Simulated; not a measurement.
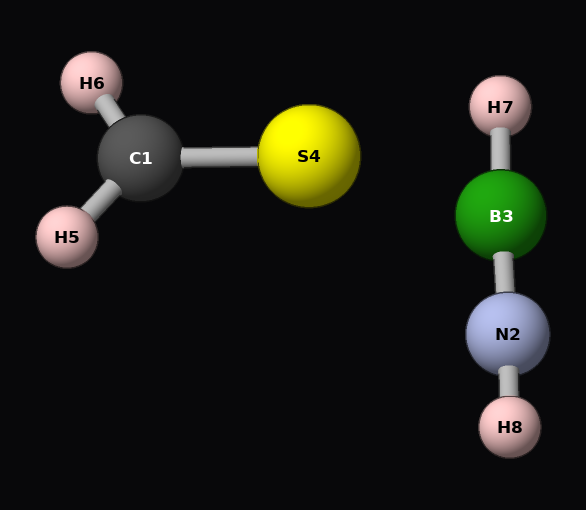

The questions are on Mulliken charges. The geometry was computed by an optimisation with PBE-D4/def2-SVP. No frequency run is at hand to confirm it as a minimum. Level of theory: RKS PBE-D4/def2-SVP.

Give the Mulliken charges atom by atom.

```
atom  value (e)
  C1      −0.13
  N2       0.00
  B3      −0.18
  S4      −0.05
  H5       0.09
  H6       0.09
  H7       0.07
  H8       0.12
```

Mulliken values depend strongly on the basis set and can even reverse the polarity of a bond.

Time and hardware: the run behind this (8 atoms in its input) took 70 s (wall time) on 2 threads of Arm Neoverse V2. The host was shared, so the time is rough. The program was a development build.
